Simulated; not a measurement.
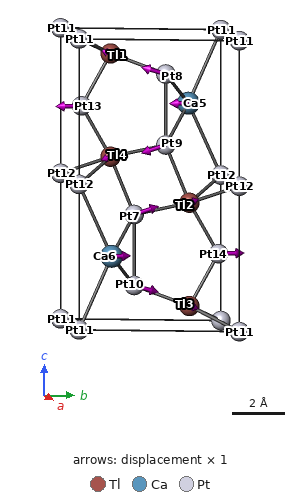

This is a relaxation of a crystal of CaTl$_{2}$Pt$_{4}$ (a generated structure, set up in Cmcm). The starting structure is drawn; purple arrows show the displacements (the part carried along by the change of the cell is left out), at their true length.

Style: ball-and-stick. Shown: the cell of the calculation, slightly off an axis.

The start is a swapped structure.

Computed with DFT, PAW plane waves, r2SCAN. Set-up: plane-wave cutoff 500 eV; k-point mesh 6 × 6 × 2; occupations fermi dirac; smearing width 0.052 eV; no spin polarisation; cell and atoms relaxed; at most 80 steps.

What did the optimiser do to the structure, and how much energy did it gain?

The energy falls by 1071 meV per atom in 16 accepted moves (20 points after the start). Largest force component: 3.5 eV/Å at the start, 0.0038 eV/Å at the end. The pressure goes from 47.06 to 0.01 GPa. The line search rejected the trial steps at points 10, 11 of the run, counted from 0. At 2 points the geometry stayed and the basis and grid were re-selected for the new cell (energy shift of 23.7 meV per atom at most each time). The largest moves relative to the cell, 1.04 Å, are those of Pt13 and Pt14. Pt13 goes along [1 −2 0]. By element the largest moves are Pt 1.04 Å, Ca 0.77 Å, Tl 0.40 Å. The drawn cell changes as follows: a 3.586 → 4.020 Å (+12.1 %), b 6.207 → 8.751 Å (+41.0 %), c 11.299 → 8.264 Å (−26.9 %), γ 73.2° → 76.7°; the volume changes by +17.5 %. Near-neighbour distances that change, for instance: Ca5–Pt10 4.774 → 3.109 Å, Tl1–Pt14 4.189 → 2.966 Å, Pt7–Pt9 3.515 → 2.615 Å, Tl1–Tl4 4.011 → 3.193 Å. New near contacts form: Ca5–Pt10 (4.77 → 3.11 Å), Ca5–Pt7 (4.77 → 3.11 Å), Ca6–Pt8 (4.77 → 3.11 Å), Ca6–Pt9 (4.77 → 3.11 Å). Bond angles that change, for instance: Tl2–Pt14–Tl3 120.8° → 69.7°, Tl3–Pt8–Pt9 157.7° → 114.5°, Tl3–Pt8–Ca5 108.0° → 65.8°. The space group stays Cmcm (No. 63). Cost: 27 min on 2 threads of Arm Neoverse V1, with other jobs on the host, peak memory 1.7 GiB.
